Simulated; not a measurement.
# Sb on Au(110), hollow start, 2x2 cell: work function, bands and core levels, part 2 of 4

What would XPS and UPS show for Sb on Au(110), hollow start, 2x2 cell? Spin–orbit coupling is left out of the bands throughout.

DFT, PBE, plane-wave PAW, scalar-relativistic; PAW set soft_1.

So far, work function, upper face (eV): step 2 (the clean face) 4.98.

## Step 3: Relaxing the atoms

System of this step: SbAu20. The cell holds 21 atoms: 1 Sb and 20 Au. Its edges and angles: a = 8.320 Å, b = 5.883 Å, c = 22.633 Å, α = 90.0°, β = 90.0°, γ = 90.0°. It derives from Au. How the cell was made: adsorbate; added: Sb; site: hollow; coverage 0.25 monolayer; cell: 2x2; on one face. Regions: ad, 1 atom (1 Sb); L1, 4 atoms (4 Au); L2, 4 atoms (4 Au); L3, 4 atoms (4 Au); rest, 8 atoms (8 Au). Vacuum lies along c.

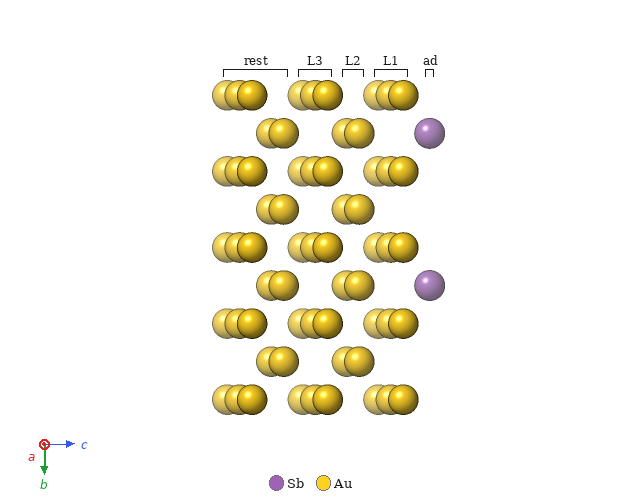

The cell of this step (antimony purple, gold yellow). 1×2×1 cells are drawn. Some periodic images of atoms are drawn too.

The cut or typed positions aren't at rest, and spectra shift with geometry, so the relaxation comes first. 12 atoms are held to stand for the bulk. A dipole correction cancels the field between unlike faces.

input.yaml

```yaml
crystal:
  lattice:
    - [8.32, 0.0, 0.0]
    - [0.0, 5.8831284195, 0.0]
    - [0.0, 0.0, 22.6331284195]
  atoms:
    - { symbol: Sb, position: [0.251191765, 0.25, 0.668627339] }
    - { symbol: Au, position: [0.0, 0.0, 0.591307051] }
    - { symbol: Au, position: [0.5, 0.0, 0.591307051] }
    - { symbol: Au, position: [0.0, 0.5, 0.591307051] }
    - { symbol: Au, position: [0.5, 0.5, 0.591307051] }
    - { symbol: Au, position: [0.25, 0.25, 0.526323454] }
    - { symbol: Au, position: [0.75, 0.25, 0.526323454] }
    - { symbol: Au, position: [0.25, 0.75, 0.526323454] }
    - { symbol: Au, position: [0.75, 0.75, 0.526323454] }
    - { symbol: Au, position: [0.0, 0.0, 0.461339856] }
    - { symbol: Au, position: [0.5, 0.0, 0.461339856] }
    - { symbol: Au, position: [0.0, 0.5, 0.461339856] }
    - { symbol: Au, position: [0.5, 0.5, 0.461339856] }
    - { symbol: Au, position: [0.25, 0.25, 0.396356259] }
    - { symbol: Au, position: [0.75, 0.25, 0.396356259] }
    - { symbol: Au, position: [0.25, 0.75, 0.396356259] }
    - { symbol: Au, position: [0.75, 0.75, 0.396356259] }
    - { symbol: Au, position: [0.0, 0.0, 0.331372661] }
    - { symbol: Au, position: [0.5, 0.0, 0.331372661] }
    - { symbol: Au, position: [0.0, 0.5, 0.331372661] }
    - { symbol: Au, position: [0.5, 0.5, 0.331372661] }
kpoints:
  mp_grid: { grid: [4, 6, 1] }
scf:
  occupations: { method: fermi_dirac, width: 0.05 }
  n_extra_bands: 16
hamiltonian:
  xc: pbe
  pseudopotentials: { kind: paw, paw: { folder: soft_1 } }
output:
  forces: true
  write_potential: true
  volumetric_format: []
efield:
  axis: 3
  dipole_correction: true
relax:
  f_tol: 0.03
  max_steps: 45
  constraints: [{ sites: [9, 10, 11, 12, 13, 14, 15, 16, 17, 18, 19, 20] }]
```

On the command line:

```console
dft run input.yaml --threads 8 --pin off --max-ram 40960MiB --backend cuda --events-out ev --progress --plain --runs-dir out
```

Numbers of over 12 decimals in the logs are rounded to 6 here.

The program printed:

```text
[...]
concurrent solve slots: 6 of 8 are kept, ahead of what memory takes: no pass of the eigensolver takes more rounds on 6
[...]
Crystal: 21 atoms, lattice volume = 1107.838 Å³
Basis set: ecut = 420 eV, 21583 PW (Γ), exchange–correlation on 120×80×320 points (8 copies of the dense FFT grid, shifted against one another)
Bands: 214, of which v1, the nominal top of the filled ones, is band 198 counted from 1 (197 counted from 0)
Symmetry: 2 space group operations
[...]
k-points: 12 of 24 (time reversal used)
[...]
SCF iter   1: F=—  HF=-269507.947180 eV  |F-HF|=—  |Δ(HF+E_count)|=         —  Δρ=3.59e-2  dr2=1.94e1  ethr=3.10e-3  p=-0.000 e·Å  D=-5.52e-7 V/Å  ΔV_dip=0.00 eV  dr2_dipole=2.18e-1  V_vac-E_F(+/−)=4.40/4.40 eV  ⟨swp⟩=6.4  Hψ=10494  notcnv=0  defer=4
[...]
SCF iter   2: F=—  HF=-269508.072046 eV  |F-HF|=—  |Δ(HF+E_count)|=   1.25e-1  Δρ=3.70e-2  dr2=1.52e1  ethr=3.10e-3  p=0.057 e·Å  D=9.37e-3 V/Å  ΔV_dip=-0.21 eV  dr2_dipole=1.49e-1  V_vac-E_F(+/−)=4.72/4.93 eV  ⟨swp⟩=3.0  Hψ=6586  notcnv=0  defer=55
[...]
SCF iter   7: F=-269503.282475 eV  HF=-269503.282469 eV  |F-HF|=6.46e-6  |Δ(HF+E_count)|=   1.75e-5  Δρ=3.08e-5  dr2=1.39e-5  ethr=5.70e-9  p=0.096 e·Å  D=1.56e-2 V/Å  ΔV_dip=-0.35 eV  dr2_dipole=3.30e-7  V_vac-E_F(+/−)=4.60/4.95 eV  ⟨swp⟩=10.9  Hψ=27134  notcnv=0
SCF 1 converged in 7 iterations: F = -269503.282475 eV  dr2 = 1.39e-5
[...]
relax step   1: F+E_penalty+E_count = -269503.28247516 eV  Δ(F+E_penalty+E_count) = +0.000e0 eV  max|allowed force component| = 2.041e0 eV/Å  Δτ_max = 0.0000 Å  (7 SCF iters, dr2 threshold 2.25e-5 eV, accepted)
[...]
SCF 2 converged in 5 iterations: F = -269503.715244 eV  dr2 = 3.75e-5
relax step   2: F+E_penalty+E_count = -269503.71524438 eV  Δ(F+E_penalty+E_count) = -4.328e-1 eV  max|allowed force component| = 1.343e0 eV/Å  Δτ_max = 0.1981 Å  (5 SCF iters, dr2 threshold 1.00e-4 eV, accepted)
[...]
SCF 3 converged in 5 iterations: F = -269503.927619 eV  dr2 = 4.32e-5
relax step   3: F+E_penalty+E_count = -269503.92761856 eV  Δ(F+E_penalty+E_count) = -2.124e-1 eV  max|allowed force component| = 3.736e-1 eV/Å  Δτ_max = 0.1949 Å  (5 SCF iters, dr2 threshold 1.00e-4 eV, accepted)
[...]
relax step   4: F+E_penalty+E_count = -269503.97097073 eV  Δ(F+E_penalty+E_count) = -4.335e-2 eV  max|allowed force component| = 8.713e-2 eV/Å  Δτ_max = 0.1453 Å  (6 SCF iters, dr2 threshold 1.08e-5 eV, accepted)
[...]
SCF 5 converged in 7 iterations: F = -269503.974748 eV  dr2 = 2.04e-8
[...]
relax step   5: F+E_penalty+E_count = -269503.97474772 eV  Δ(F+E_penalty+E_count) = -3.777e-3 eV  max|allowed force component| = 1.600e-2 eV/Å  Δτ_max = 0.0351 Å  (7 SCF iters, accepted)
[...]
SCF converged after 7 iterations
[...]
--- Relaxed structure (5 steps of the walk, 5 accepted, 0 SCFs on fresh bases) ---
  F+E_penalty+E_count = -269503.97474772 eV   max|allowed force component| = 1.600e-2 eV/Å
  atoms:
    - { symbol: Sb, position: [0.250046, 0.25, 0.646400] }
    - { symbol: Au, position: [0.00537852, -0.00422855, 0.591689] }
    - { symbol: Au, position: [0.494628, -0.00426744, 0.591684] }
    - { symbol: Au, position: [0.00537852, 0.504229, 0.591689] }
    - { symbol: Au, position: [0.494628, 0.504267, 0.591684] }
    - { symbol: Au, position: [0.250017, 0.25, 0.521739] }
    - { symbol: Au, position: [0.749993, 0.25, 0.530805] }
    - { symbol: Au, position: [0.249985, 0.75, 0.526987] }
    - { symbol: Au, position: [0.750012, 0.75, 0.536740] }
    - { symbol: Au, position: [0.0, 0.0, 0.461340] }
    - { symbol: Au, position: [0.5, 0.0, 0.461340] }
    - { symbol: Au, position: [0.0, 0.5, 0.461340] }
    - { symbol: Au, position: [0.5, 0.5, 0.461340] }
    - { symbol: Au, position: [0.25, 0.25, 0.396356] }
    - { symbol: Au, position: [0.75, 0.25, 0.396356] }
    - { symbol: Au, position: [0.25, 0.75, 0.396356] }
    - { symbol: Au, position: [0.75, 0.75, 0.396356] }
    - { symbol: Au, position: [0.0, 0.0, 0.331373] }
    - { symbol: Au, position: [0.5, 0.0, 0.331373] }
    - { symbol: Au, position: [0.0, 0.5, 0.331373] }
    - { symbol: Au, position: [0.5, 0.5, 0.331373] }
```

Run time: 7.3 s. Hardware: 1 × NVIDIA GB200 with 8 threads of Arm Neoverse V2, shared host; peak memory 1.8 GiB; 23 s of CPU time.

Relaxation path:

```tsv
step	energy less that of the first step (eV)	largest force component (eV/Å)
1	0.0000	2.0407
2	-0.4328	1.3429
3	-0.6451	0.3736
4	-0.6885	0.0871
5	-0.6923	0.0160
```

Forces are held to the 2 operations that the run works with; a distortion that breaks them can't arise in this run.

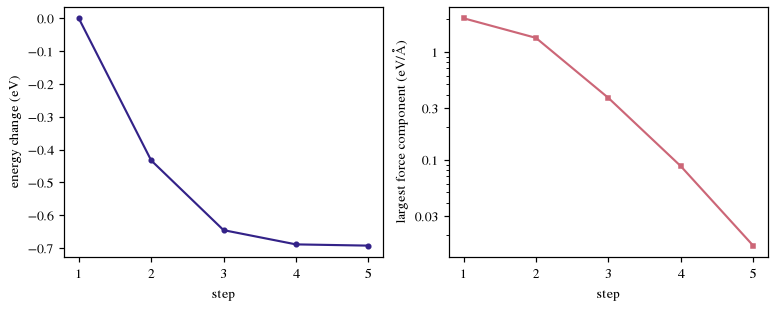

Energy and largest force along the relaxation.

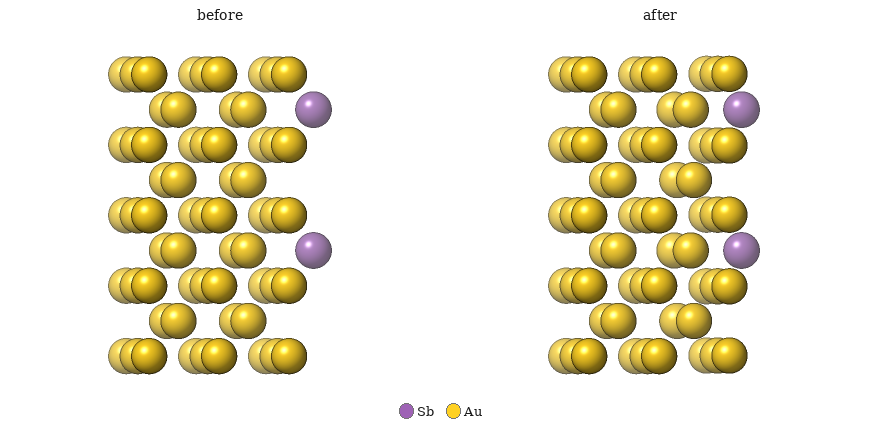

The structure before and after the relaxation, drawn at the same scale.

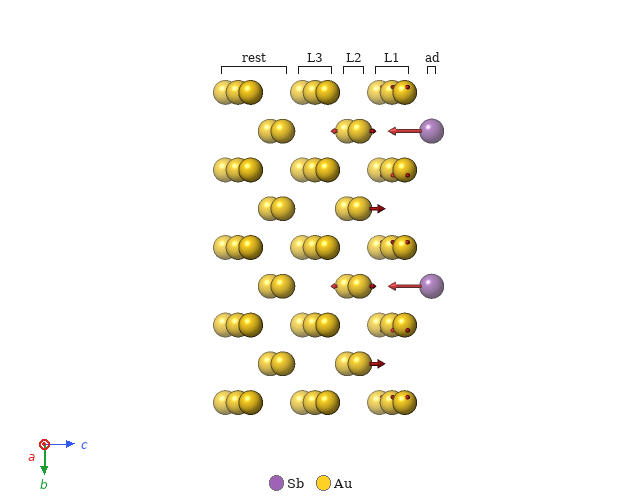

Displacements in the relaxation, exaggerated; the longest in the cell stands for 0.50 Å. 1×2×1 cells are drawn. Some periodic images of atoms are drawn too.

The atoms that moved most (Å):

```tsv
atom	dx	dy	dz	length
Sb1	-0.010	0.000	-0.503	0.503
Au9	0.000	0.000	0.236	0.236
Au6	0.000	0.000	-0.104	0.104
Au7	0.000	0.000	0.101	0.101
Au3	-0.045	-0.025	0.009	0.052
Au5	-0.045	0.025	0.009	0.052
Au2	0.045	-0.025	0.009	0.052
Au4	0.045	0.025	0.009	0.052
```

This step gave:

- free energy: -269503.9747 eV
- energy at zero smearing: -269503.9349 eV
- smearing term TS: 0.07961 eV
- Fermi energy: 3.286 eV
- symmetry operations: 2
- work function, upper face: 4.715 eV
- work function, lower face: 4.984 eV

The relaxation ends 33 meV an atom lower, with a largest force component of 0.016 eV/Å on the free atoms. Between step 2 and this run (21 atoms) the value for the work function, upper face moves from 4.98 eV to 4.72 eV (-5 %).

[end of part 2 of 4]

[Logs are printed without paths, hosts, clocks, repeated set-up lines and the standing remarks that a program may print on its own settings, such as how far it seeks lower states.]

[Hosts, paths, dates, database ids (printed as entryN), source tags and the programs' standing remarks are cut or masked in the printed files.]

[Maps of the electrostatic potential energy from the program leave out the sawtooth potential of an applied field or a dipole correction, so their vacuum need not be flat; work functions include it.]
